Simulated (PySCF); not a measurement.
**C₃H₇BrSi: geometry relaxation**

The run: geometry relaxation of C₃H₇BrSi. Method and program: PBE0-D3(BJ)/def2-SVP geometry optimisation, gas phase (PySCF 2.14.0).

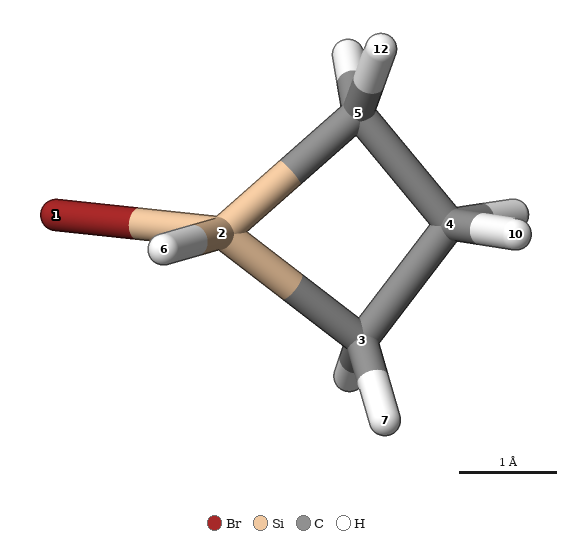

**Figure 1.** The structure as given in the input (stick view, seen on its broad side; atoms are numbered from 1 in the order of the input). Bond lengths as drawn: Br–Si 2.24 Å, C–C 1.52 Å, C–H 1.07 to 1.13 Å, C–Si 1.91 to 1.92 Å and H–Si 1.46 Å.

**The input**
```
{"job": {"xc": "PBE0", "basis": "def2-SVP", "d3": "d3bj", "grid": 1, "shake": 0.01, "kind": "geom"}, "charge": 0, "multiplicity": 1}
Br     3.011420     0.903840    -0.283840
Si     1.063830     0.345120     0.674930
C     -0.519410     1.083810    -0.120790
C     -1.008660    -0.332120    -0.382540
C      0.207100    -1.186680    -0.071690
H      1.299380     0.458910     2.106440
H     -1.137400     1.692110     0.515040
H     -0.308290     1.646140    -1.038180
H     -1.406820    -0.465600    -1.377140
H     -1.857440    -0.576330     0.315150
H      0.673860    -1.575900    -0.951220
H      0.022110    -2.021580     0.604810
```

The first line tells a small driver script what to run in PySCF; the rest is the geometry in Å.

Run on 1 CPU thread, shared host.

Launch command:
```bash
OMP_NUM_THREADS=1 python <driver script> task.json out
```

**What the program printed**
```
step   0  E = -2981.16961371  max force = 0.027531
step   1  E = -2981.17438570  max force = 0.005951
step   2  E = -2981.17471890  max force = 0.002096
step   3  E = -2981.17478364  max force = 0.001144
step   4  E = -2981.17481699  max force = 0.002398
step   5  E = -2981.17484064  max force = 0.006126
step   6  E = -2981.17501024  max force = 0.005065
step   7  E = -2981.17539943  max force = 0.000652
step   8  E = -2981.17560091  max force = 0.001114
step   9  E = -2981.17565125  max force = 0.001017
step  10  E = -2981.17571884  max force = 0.000803
step  11  E = -2981.17573113  max force = 0.000627
step  12  E = -2981.17573711  max force = 0.000364
optimisation converged
```

**Trajectory as extended XYZ (Å, eV, eV/Å), 13 frames, from step=0 to step=12**
```
12
Properties=species:S:1:pos:R:3:forces:R:3 step=0 energy=-81121.75715
Br    3.0114    0.9038   -0.2838   -0.0233   0.0130   0.0264
Si    1.0638    0.3451    0.6749   -0.5073  -0.1041  -1.4157
C    -0.5194    1.0838   -0.1208    1.0925   0.3697   0.0269
C    -1.0087   -0.3321   -0.3825   -1.3174  -0.1623   1.1140
C     0.2071   -1.1867   -0.0717    0.2996  -0.0261   1.0823
H     1.2994    0.4589    2.1064   -0.0099  -0.0056   0.7000
H    -1.1374    1.6921    0.5150   -0.5887   0.5413   0.4432
H    -0.3083    1.6461   -1.0382    0.0886   0.1116  -0.0839
H    -1.4068   -0.4656   -1.3771   -0.2087  -0.1509  -0.7459
H    -1.8574   -0.5763    0.3151    0.5378   0.1109  -0.4390
H     0.6739   -1.5759   -0.9512    0.6801  -0.3636  -0.8803
H     0.0221   -2.0216    0.6048   -0.0432  -0.3339   0.1721
12
Properties=species:S:1:pos:R:3:forces:R:3 step=1 energy=-81121.88700
Br    2.5846    0.9004   -0.7874    0.0530  -0.0209  -0.0364
Si    0.7053    0.3141    0.2601   -0.3060  -0.0431   0.2406
C    -0.9102    1.0650   -0.3755    0.0387   0.0666   0.1236
C    -1.4417   -0.3876   -0.5483    0.0213  -0.0007  -0.2042
C    -0.1707   -1.2561   -0.3194    0.1982  -0.0614  -0.2409
H     0.9635    0.4269    1.7274    0.0609   0.0280  -0.0266
H    -1.5074    1.7064    0.2947    0.1268  -0.0479  -0.0528
H    -0.7788    1.5990   -1.3247   -0.0254   0.0195  -0.1347
H    -1.9105   -0.5572   -1.5349    0.0212  -0.0028   0.1515
H    -2.1956   -0.6131    0.2157   -0.1167  -0.0224   0.0498
H     0.2680   -1.6599   -1.2504   -0.1405   0.0766   0.0846
H    -0.2985   -2.0938    0.3802    0.0684   0.0087   0.0455
12
Properties=species:S:1:pos:R:3:forces:R:3 step=2 energy=-81121.89607
Br    2.5857    0.8792   -0.7817    0.0408  -0.0127  -0.0197
Si    0.6980    0.3109    0.2675   -0.1078  -0.0227   0.0625
C    -0.9053    1.0672   -0.3802    0.0263   0.0382  -0.0099
C    -1.4460   -0.3857   -0.5413   -0.0062  -0.0005   0.0019
C    -0.1711   -1.2548   -0.3258    0.0635  -0.0319  -0.0415
H     0.9681    0.4291    1.7317    0.0100   0.0102  -0.0162
H    -1.4880    1.7187    0.2872    0.0124   0.0100  -0.0052
H    -0.7776    1.5903   -1.3402    0.0007  -0.0295  -0.0028
H    -1.9229   -0.5584   -1.5189   -0.0198  -0.0061   0.0240
H    -2.2008   -0.6083    0.2283    0.0002   0.0099  -0.0048
H     0.2509   -1.6494   -1.2635   -0.0345   0.0394   0.0039
H    -0.2830   -2.0948    0.3744    0.0145  -0.0042   0.0077
12
Properties=species:S:1:pos:R:3:forces:R:3 step=3 energy=-81121.89783
Br    2.5933    0.8492   -0.7846    0.0039  -0.0123   0.0016
Si    0.6959    0.3055    0.2682    0.0283   0.0019  -0.0420
C    -0.8986    1.0707   -0.3845   -0.0047   0.0096   0.0000
C    -1.4508   -0.3806   -0.5307    0.0044   0.0035   0.0176
C    -0.1756   -1.2547   -0.3293   -0.0197  -0.0162   0.0588
H     0.9731    0.4293    1.7296   -0.0127  -0.0007   0.0005
H    -1.4707    1.7340    0.2794   -0.0171   0.0185  -0.0051
H    -0.7718    1.5807   -1.3517    0.0181  -0.0211   0.0073
H    -1.9401   -0.5557   -1.5006   -0.0273  -0.0043  -0.0103
H    -2.2006   -0.5957    0.2462    0.0232   0.0119   0.0137
H     0.2331   -1.6417   -1.2740    0.0124   0.0205  -0.0235
H    -0.2793   -2.0971    0.3697   -0.0088  -0.0113  -0.0186
12
Properties=species:S:1:pos:R:3:forces:R:3 step=4 energy=-81121.89874
Br    2.6054    0.8021   -0.7966   -0.0274  -0.0076   0.0159
Si    0.6986    0.2958    0.2630    0.1233   0.0175  -0.1020
C    -0.8865    1.0765   -0.3906   -0.0283  -0.0154   0.0177
C    -1.4580   -0.3703   -0.5135    0.0050   0.0037   0.0045
C    -0.1866   -1.2557   -0.3314   -0.0777   0.0031   0.1176
H     0.9830    0.4265    1.7218   -0.0259  -0.0095   0.0114
H    -1.4447    1.7572    0.2672   -0.0251   0.0211  -0.0117
H    -0.7591    1.5679   -1.3671    0.0269  -0.0124   0.0084
H    -1.9680   -0.5480   -1.4720   -0.0284  -0.0030  -0.0176
H    -2.1965   -0.5715    0.2780    0.0404   0.0149   0.0243
H     0.2059   -1.6347   -1.2853    0.0376   0.0059  -0.0326
H    -0.2857   -2.1018    0.3640   -0.0203  -0.0184  -0.0360
12
Properties=species:S:1:pos:R:3:forces:R:3 step=5 energy=-81121.89938
Br    2.6413    0.6309   -0.8511   -0.0817   0.0442   0.0494
Si    0.7150    0.2574    0.2362    0.3150   0.0230  -0.2163
C    -0.8384    1.0952   -0.4143   -0.0801  -0.0748   0.0646
C    -1.4813   -0.3279   -0.4490    0.0039  -0.0014  -0.0468
C    -0.2341   -1.2603   -0.3341   -0.1924   0.0644   0.2343
H     1.0239    0.4100    1.6867   -0.0524  -0.0309   0.0319
H    -1.3438    1.8381    0.2180   -0.0346   0.0254  -0.0270
H    -0.7115    1.5188   -1.4216    0.0427   0.0051   0.0044
H    -2.0702   -0.5104   -1.3604   -0.0289  -0.0031  -0.0248
H    -2.1688   -0.4737    0.3988    0.0709   0.0167   0.0462
H     0.1023   -1.6144   -1.3171    0.0807  -0.0354  -0.0491
H    -0.3264   -2.1197    0.3454   -0.0431  -0.0330  -0.0668
12
Properties=species:S:1:pos:R:3:forces:R:3 step=6 energy=-81121.90400
Br    2.6475    0.6056   -0.8700   -0.0700   0.0388   0.0444
Si    0.7241    0.2466    0.2240    0.2604   0.0158  -0.1823
C    -0.8251    1.0971   -0.4216   -0.0762  -0.0693   0.0673
C    -1.4867   -0.3172   -0.4309    0.0073   0.0033  -0.0512
C    -0.2489   -1.2628   -0.3323   -0.1586   0.0685   0.1874
H     1.0356    0.4012    1.6738   -0.0442  -0.0302   0.0278
H    -1.3173    1.8562    0.2020   -0.0243   0.0240  -0.0296
H    -0.6978    1.5029   -1.4360    0.0352   0.0049  -0.0025
H    -2.0999   -0.5007   -1.3265   -0.0220  -0.0037  -0.0106
H    -2.1538   -0.4453    0.4357    0.0597   0.0109   0.0404
H     0.0744   -1.6135   -1.3218    0.0634  -0.0347  -0.0351
H    -0.3442   -2.1261    0.3413   -0.0308  -0.0283  -0.0559
12
Properties=species:S:1:pos:R:3:forces:R:3 step=7 energy=-81121.91459
Br    2.6555    0.5877   -0.9162    0.0046  -0.0045   0.0001
Si    0.7491    0.2249    0.1885   -0.0112   0.0101   0.0015
C    -0.8000    1.0963   -0.4393   -0.0160  -0.0123   0.0335
C    -1.4961   -0.2964   -0.3895    0.0127   0.0145  -0.0133
C    -0.2807   -1.2674   -0.3259    0.0051   0.0173  -0.0309
H     1.0596    0.3724    1.6406   -0.0058  -0.0096   0.0010
H    -1.2656    1.8908    0.1607    0.0071   0.0164  -0.0236
H    -0.6729    1.4637   -1.4690    0.0030  -0.0123  -0.0080
H    -2.1672   -0.4847   -1.2430   -0.0096  -0.0029   0.0194
H    -2.1054   -0.3854    0.5231    0.0051  -0.0026   0.0111
H     0.0158   -1.6188   -1.3269   -0.0099  -0.0052   0.0088
H    -0.3842   -2.1392    0.3344    0.0150  -0.0089   0.0004
12
Properties=species:S:1:pos:R:3:forces:R:3 step=8 energy=-81121.92007
Br    2.6727    0.4775   -0.9744    0.0312   0.0168  -0.0009
Si    0.7683    0.1895    0.1512   -0.0312   0.0042   0.0097
C    -0.7609    1.1016   -0.4669   -0.0129  -0.0110   0.0402
C    -1.5076   -0.2566   -0.3241    0.0127   0.0096  -0.0154
C    -0.3266   -1.2693   -0.3241    0.0152   0.0204  -0.0573
H     1.0933    0.3447    1.5994   -0.0068  -0.0107  -0.0024
H    -1.1768    1.9490    0.0956    0.0077   0.0089  -0.0178
H    -0.6453    1.4008   -1.5202   -0.0042  -0.0156  -0.0094
H    -2.2565   -0.4417   -1.1115   -0.0022  -0.0014   0.0164
H    -2.0386   -0.2942    0.6398   -0.0070  -0.0086   0.0088
H    -0.0825   -1.6035   -1.3456   -0.0212  -0.0103   0.0137
H    -0.4315   -2.1539    0.3184    0.0186  -0.0022   0.0145
12
Properties=species:S:1:pos:R:3:forces:R:3 step=9 energy=-81121.92144
Br    2.6781    0.4720   -0.9853    0.0164   0.0090   0.0054
Si    0.7724    0.1853    0.1400   -0.0289   0.0048  -0.0027
C    -0.7567    1.1004   -0.4740   -0.0062   0.0053   0.0346
C    -1.5087   -0.2509   -0.3063    0.0072   0.0055  -0.0013
C    -0.3330   -1.2686   -0.3270    0.0245  -0.0028  -0.0523
H     1.0971    0.3373    1.5884   -0.0057  -0.0063  -0.0017
H    -1.1626    1.9599    0.0771    0.0049   0.0072  -0.0127
H    -0.6470    1.3812   -1.5332   -0.0047  -0.0165  -0.0066
H    -2.2786   -0.4371   -1.0728   -0.0003   0.0005   0.0103
H    -2.0154   -0.2792    0.6714   -0.0056  -0.0093   0.0012
H    -0.1052   -1.5996   -1.3533   -0.0201  -0.0025   0.0101
H    -0.4324   -2.1564    0.3123    0.0185   0.0052   0.0158
12
Properties=species:S:1:pos:R:3:forces:R:3 step=10 energy=-81121.92328
Br    2.6860    0.4916   -0.9983   -0.0124  -0.0071   0.0105
Si    0.7764    0.1876    0.1185   -0.0008   0.0077  -0.0326
C    -0.7601    1.0965   -0.4842    0.0084   0.0311   0.0162
C    -1.5073   -0.2497   -0.2737   -0.0133  -0.0064   0.0218
C    -0.3331   -1.2664   -0.3380    0.0286  -0.0413  -0.0143
H     1.0963    0.3285    1.5687   -0.0060   0.0039   0.0027
H    -1.1547    1.9740    0.0461   -0.0045  -0.0019  -0.0008
H    -0.6656    1.3440   -1.5535   -0.0030  -0.0117   0.0005
H    -2.3129   -0.4419   -1.0008    0.0017   0.0031  -0.0052
H    -1.9689   -0.2701    0.7269    0.0006  -0.0067  -0.0058
H    -0.1382   -1.5912   -1.3726   -0.0062   0.0139  -0.0030
H    -0.4101   -2.1590    0.2983    0.0070   0.0154   0.0099
12
Properties=species:S:1:pos:R:3:forces:R:3 step=11 energy=-81121.92361
Br    2.6848    0.5168   -0.9997   -0.0136  -0.0088   0.0050
Si    0.7754    0.1965    0.1123    0.0100   0.0060  -0.0261
C    -0.7696    1.0946   -0.4831    0.0103   0.0241   0.0016
C    -1.5049   -0.2573   -0.2670   -0.0166  -0.0097   0.0225
C    -0.3233   -1.2651   -0.3437    0.0168  -0.0322   0.0054
H     1.0918    0.3328    1.5638   -0.0046   0.0066   0.0020
H    -1.1681    1.9718    0.0446   -0.0066  -0.0039   0.0039
H    -0.6816    1.3369   -1.5542   -0.0031  -0.0045   0.0018
H    -2.3155   -0.4544   -0.9872    0.0013   0.0020  -0.0071
H    -1.9581   -0.2832    0.7374    0.0041  -0.0028  -0.0044
H    -0.1363   -1.5879   -1.3801    0.0015   0.0136  -0.0070
H    -0.3866   -2.1574    0.2945    0.0005   0.0097   0.0024
12
Properties=species:S:1:pos:R:3:forces:R:3 step=12 energy=-81121.92378
Br    2.6807    0.5390   -1.0075   -0.0044  -0.0034  -0.0034
Si    0.7746    0.2068    0.1047    0.0102   0.0012  -0.0058
C    -0.7805    1.0928   -0.4807    0.0061   0.0042  -0.0125
C    -1.5024   -0.2662   -0.2593   -0.0083  -0.0083   0.0084
C    -0.3121   -1.2640   -0.3483   -0.0023  -0.0051   0.0187
H     1.0900    0.3423    1.5566   -0.0008   0.0064  -0.0009
H    -1.1841    1.9679    0.0464   -0.0039  -0.0042   0.0070
H    -0.7012    1.3311   -1.5534   -0.0049   0.0039   0.0021
H    -2.3167   -0.4685   -0.9738    0.0009  -0.0011  -0.0032
H    -1.9472   -0.2984    0.7484    0.0039   0.0015   0.0009
H    -0.1320   -1.5829   -1.3869    0.0060   0.0067  -0.0058
H    -0.3614   -2.1557    0.2915   -0.0026  -0.0018  -0.0054
```

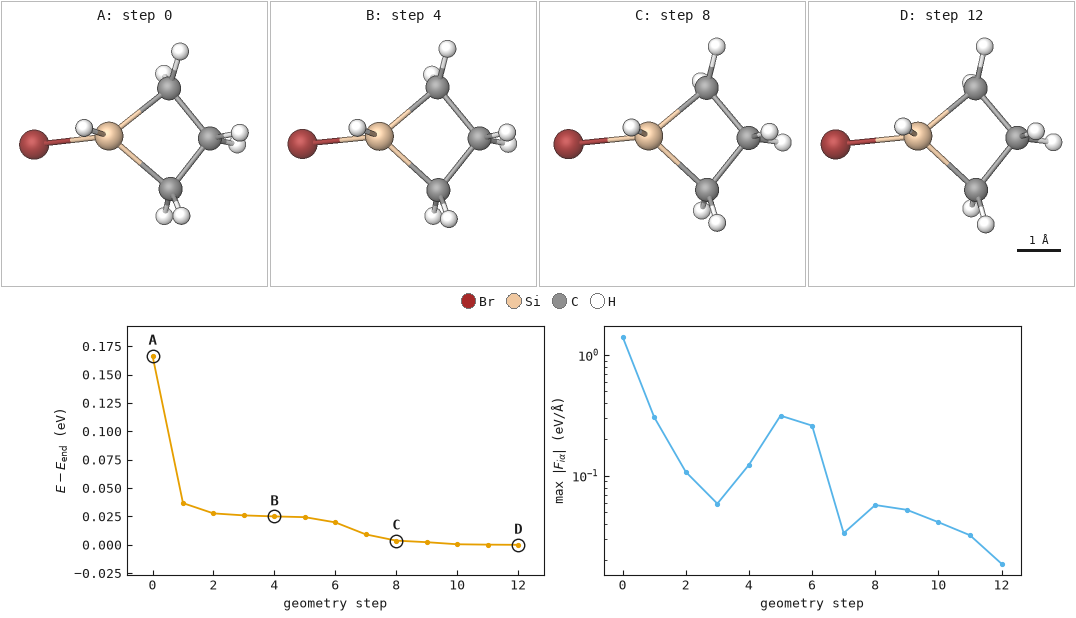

**Figure 2.** Frames of the relaxation (ball-and-stick view, seen at a tilt) above the curves, on which the letters mark them (steps are counted from 0).

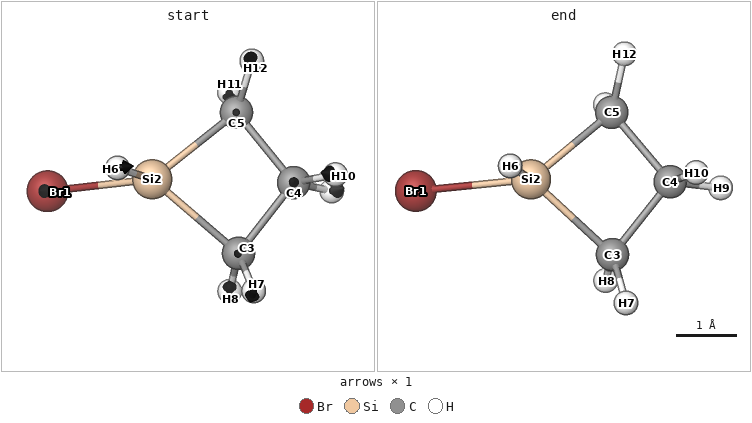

**Figure 3.** Before (left) and after (right) the relaxation, at one scale (ball-and-stick view, seen at a tilt). The black arrows give the displacements, at true length. The largest moves after the best rigid fit, 0.38 Å, are those of H9 and H10. Largest moves by element: H 0.38 Å, Br 0.27 Å, C 0.15 Å, Si 0.06 Å. Among the contacts that change: C4–C5 1.518 → 1.556 Å, Si2–H6 1.455 → 1.492 Å, Si2–C3 1.920 → 1.883 Å, C3–C4 1.521 → 1.555 Å. Among the angles that change: C5–Si2–H6 121.4° → 115.3°, Si2–C3–H7 116.5° → 121.9°, C3–Si2–H6 120.7° → 115.7°. The energy falls by 0.167 eV in 12 geometry steps. Largest force component: 1.4 eV/Å at the start, 0.019 eV/Å at the end. (Atoms are counted from 1 in the order of the input.)

**Key numbers**

- outcome: converged
- total energy: −2981.175737 hartree
- dipole moment: 1.90 D
- point group: Cs
- wall time: 91 s
- peak memory: 0.53 GiB

Hardware: one thread of Arm Neoverse V2. The machine was shared with other jobs.
